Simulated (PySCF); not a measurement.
**CsBe (doublet): density, localisation and related maps**

```xyz
2

Cs    0.0000    0.0000   -0.2413
Be    0.0000    0.0000    3.5587
```

Core potentials replace the inner electrons of Cs.

The calculation used PBE0/def2-SVPD, non-relativistic Hamiltonian with scalar-relativistic core potentials where named, at a bond length of 3.800 Å in PySCF.

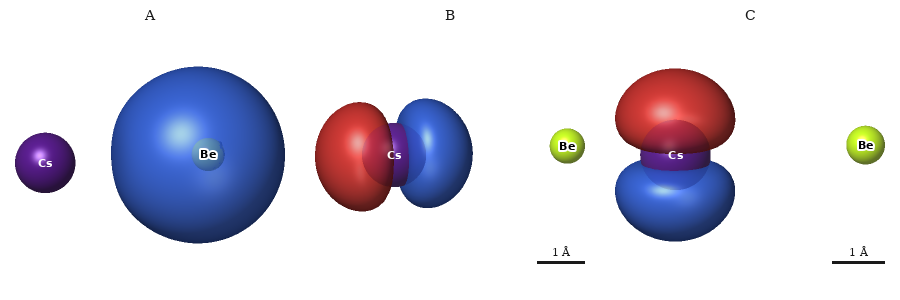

Figure 1. Three frontier β-spin orbitals, each drawn at the value that holds 80 % of its norm (blue and red are the two phases), in no order; of a degenerate pair one member is drawn.

> Name the orbitals and rank them from lowest to highest energy.

Orbital C: π, occupied in this spin, −15.10 eV; almost wholly on Cs.
Orbital B: σ, occupied in this spin, −14.98 eV; almost wholly on Cs.
Orbital A: σ, occupied in this spin, −5.57 eV; mainly on Be (95 %).

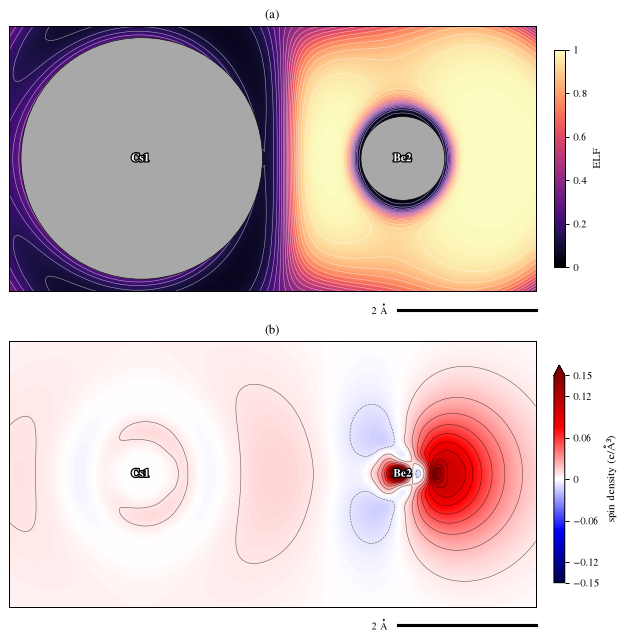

Figure 2. (a) electron localisation function; (b) spin density (α minus β) on a plane that holds the molecular axis. Grey discs cover the atomic cores in the ELF map.

> Describe what can be read from this map.

The plane passes through Cs and Be nuclei.
Cs–Be (3.80 Å): the ELF is about 0.15 at the midpoint.
The unpaired spin (1 electron) lies mostly on Cs1 (about 0.6) and Be2 (about 0.4), in electrons by Hirshfeld's partition.

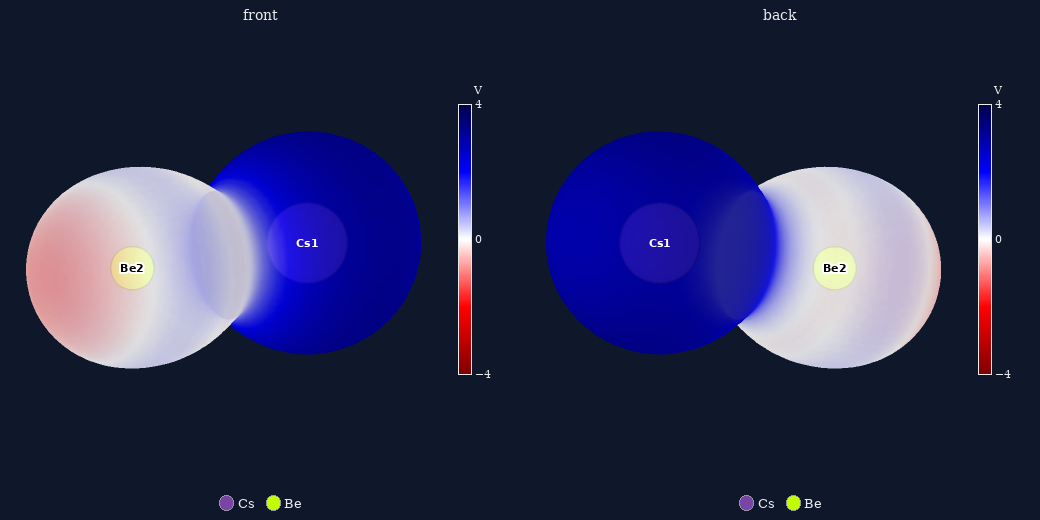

Figure 3. The electrostatic potential painted on the density surface at 0.004 e/bohr³, seen from the front and from behind; red is negative and blue positive.

> Where is the surface potential most negative and most positive?

The most negative region (about −0.8 V, or −18 kcal/mol for a unit charge) lies over Be2, the most positive (about +3.2 V, or +74 kcal/mol for a unit charge) over Cs1.
